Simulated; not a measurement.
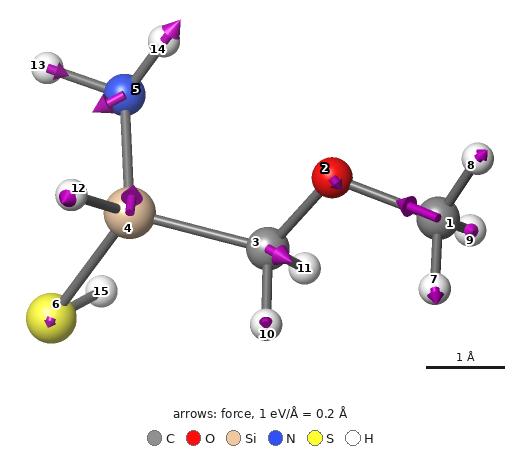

Starting geometry of C$_{2}$H$_{9}$NOSSi with the computed forces as purple arrows. The picture is a ball-and-stick view, seen at a tilt.

The run was meant to prepare an end point of a later path (inversion) calculation, from a guessed geometry; whether the relaxed structure still is that end point isn't judged here.

All numbers below come from RKS PBE0-D4/def2-SVP.

Input file:
```yaml
crystal:
  periodic: [false, false, false]
  atoms:
    - { symbol: C, position_ang: [0.7404, -2.5974, -0.3264] }
    - { symbol: O, position_ang: [0.314, -1.2455, -0.7492] }
    - { symbol: C, position_ang: [0.4521, -0.2828, 0.3003] }
    - { symbol: Si, position_ang: [0.0497, 1.491, -0.0925] }
    - { symbol: "N", position_ang: [-1.6435, 1.5848, -0.614] }
    - { symbol: S, position_ang: [0.0789, 2.7287, 1.645] }
    - { symbol: H, position_ang: [1.7724, -2.5727, -0.0399] }
    - { symbol: H, position_ang: [0.589, -3.2139, -1.1903] }
    - { symbol: H, position_ang: [0.0649, -2.872, 0.532] }
    - { symbol: H, position_ang: [1.5431, -0.2769, 0.6319] }
    - { symbol: H, position_ang: [-0.114, -0.6212, 1.1967] }
    - { symbol: H, position_ang: [0.8092, 2.0797, -1.1546] }
    - { symbol: H, position_ang: [-1.8585, 2.5588, -0.9634] }
    - { symbol: H, position_ang: [-1.7939, 0.982, -1.3765] }
    - { symbol: H, position_ang: [-1.0256, 2.2066, 2.2303] }
basis:
  gaussian: { orbitals: def2-SVP }
hamiltonian:
  xc: pbe0
  dispersion: d4
relax:
  f_tol: 0.015
  max_steps: 40
output:
  orbitals: {}
```

Launched with:
```bash
dft run input.yaml --threads 2 --pin off --max-ram 3072MiB --backend cpu --events-out ev --progress --plain --runs-dir out
```

Is this structure relaxed? If not, where do the atoms go?

It isn't relaxed: the largest force vector, on C1, is 3.74 eV/Å. The final displacements have little in common with the starting forces (cosine between the two patterns 0.15). H14 moves most after the best rigid fit: 0.55 Å. Largest moves by element: H 0.55 Å, C 0.28 Å, N 0.28 Å, O 0.22 Å, S 0.14 Å, Si 0.06 Å. Among the contacts that change: C1–O2 1.479 → 1.395 Å, Si4–H12 1.432 → 1.497 Å, Si4–N5 1.774 → 1.722 Å, N5–H13 1.057 → 1.013 Å. Bond angles that change, for instance: N5–Si4–H12 105.4° → 117.6°, Si4–N5–H13 109.9° → 121.8°, O2–C3–Si4 117.8° → 107.1°. The energy falls by 0.635 eV in 13 accepted moves (15 points after the start). The largest force component goes from 2.9 to 0.0075 eV/Å. The line search rejected the trial steps at points 3, 12 of the run, counted from 0. The run took 31 s on 2 threads of AMD EPYC 9R45 96-Core Processor (Zen 5), with other jobs on the host, peak memory 0.38 GiB.
